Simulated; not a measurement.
ClH4InN2

Input

```
crystal:
  periodic: [false, false, false]
  atoms:
    - {symbol: In, position_ang: [-1.140323, 0.324475, 0.093651]}
    - {symbol: N, position_ang: [0.963955, 0.263071, -0.604576]}
    - {symbol: N, position_ang: [-0.169057, -0.971568, 1.183565]}
    - {symbol: H, position_ang: [0.783105, -0.620781, 0.315592]}
    - {symbol: Cl, position_ang: [-2.647680, 1.824382, -0.762642]}
    - {symbol: H, position_ang: [1.614432, 1.012593, -0.406721]}
    - {symbol: H, position_ang: [1.173683, -0.097807, -1.526234]}
    - {symbol: H, position_ang: [-0.578114, -1.734165, 1.707365]}
basis:
  gaussian: {orbitals: def2-TZVPP}
hamiltonian: {xc: pbe0, dispersion: d4}
output: {orbitals: {seedname: orbitals}}
```

Launched as:

```sh
dft run in.yaml --threads 4 --pin off --events-out ev --progress --plain --max-ram 9574MiB
```

A transition-state structure; geometry: PBE0-D4/def2-TZVP; core potentials replace the inner electrons of In.

The calculation used RKS PBE0-D4/def2-TZVPP.

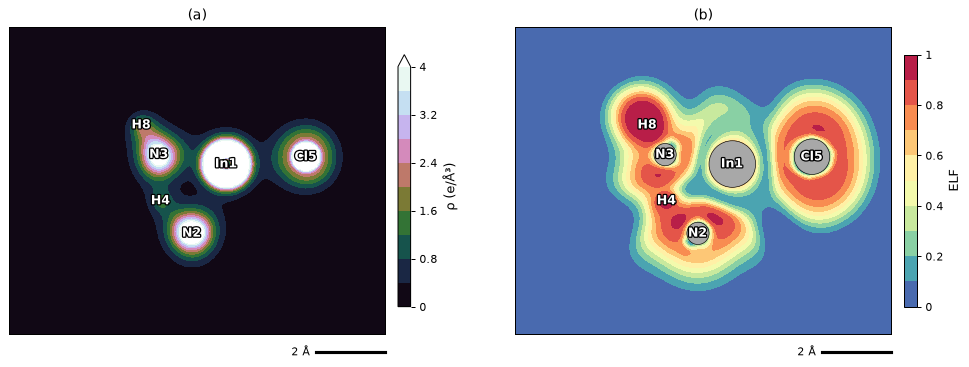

Figure 1. (a) electron density; (b) electron localisation function on the plane of atoms N2, In1 and Cl5. Grey discs cover the atomic cores in the ELF map.

### Describe what can be read from this map.

Atoms in the plane: In, N, H and Cl. In–N (1.95 Å): the density is about 0.92 e/Å³ at the midpoint; the ELF peaks at about 0.75 in the valence shell of N, 0.6 Å from its nucleus, and drops to about 0.20 between the two atoms. In–Cl (2.29 Å): the density is about 0.63 e/Å³ at the midpoint; the ELF peaks at about 0.80 in the valence shell of Cl, 0.8 Å from its nucleus, and drops to about 0.15 between the two atoms. N–H (1.01 Å): ρ is about 2.9 e/Å³ halfway; the ELF climbs to about 1 towards the hydrogen, as it does in any bond to H: an ordinary covalent bond to hydrogen. In–N (2.22 Å): ρ at the midpoint is about 0.51 e/Å³; the ELF peaks at about 0.90 in the valence shell of N, 0.6 Å from its nucleus, and drops to about 0.15 between the two atoms. The ELF also peaks beside Cl5, away from the bonds: lone-pair regions.

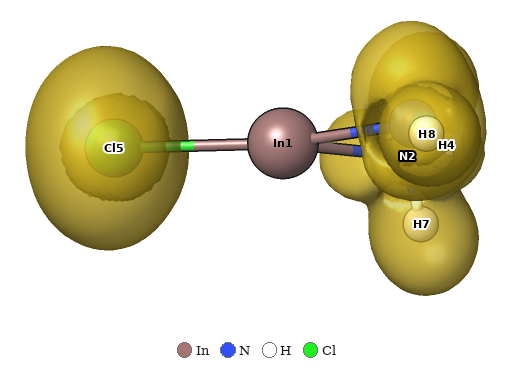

Figure 2. Isosurface of the ELF at 0.75 (yellow), seen from one side. Core shells and regions of very low density are left out.

### What do the ELF domains correspond to?

At this value the surface marks out one region wrapped around Cl (its valence shell) and one joined region spread over several atoms (H, N), in which their bonds and any lone pairs are merged.

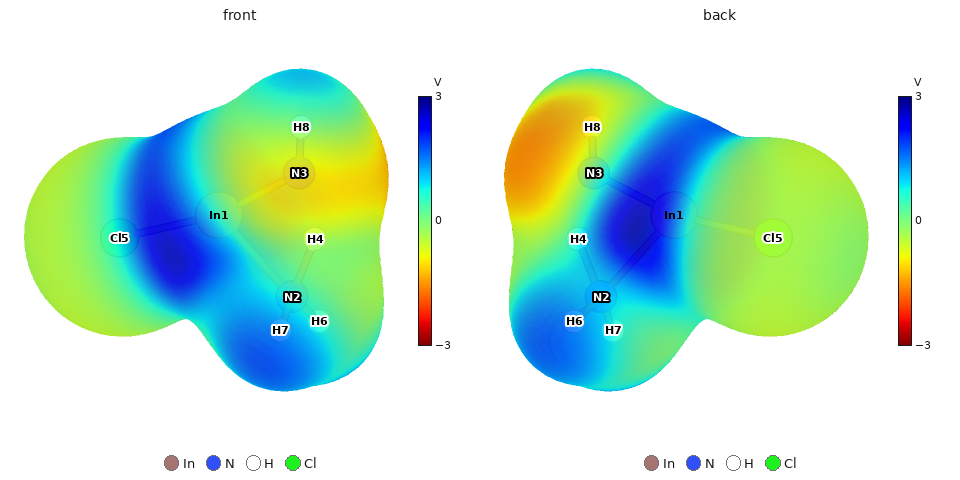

Figure 3. The electrostatic potential painted on the density surface at 0.002 e/bohr³, seen from the front and from behind; the colour scale runs from red (negative) to blue (positive).

### Describe the electrostatic potential map.

The most negative region (about −1.6 V, or −37 kcal/mol for a unit charge) lies over N3, the most positive (about +2.6 V, or +60 kcal/mol for a unit charge) over In1. N3 is a likely acceptor of a hydrogen bond.

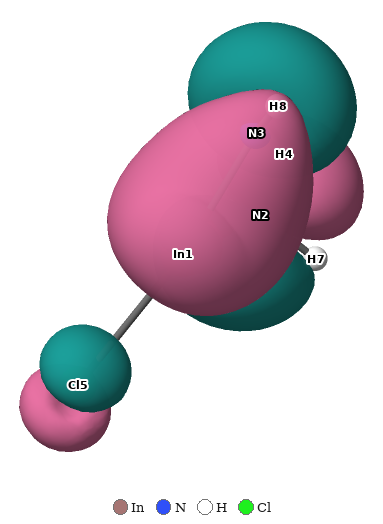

Figure 4. The HOMO−1 at ±0.08 Å⁻³ᐟ² (teal and pink are the two phases), seen at an oblique angle.

### Where does this orbital lie, and at what energy?

Its weight (Hirshfeld) is mainly on N3 (about 40 %), N2 (about 30 %) and In1 (about 15 %). Its energy is −7.12 eV.

Timing: the PBE0-D4/def2-TZVPP run behind this (8 atoms in its input) took 2.4 s on 4 threads of Arm Neoverse V1. The host was shared with other jobs. The program was a development build.
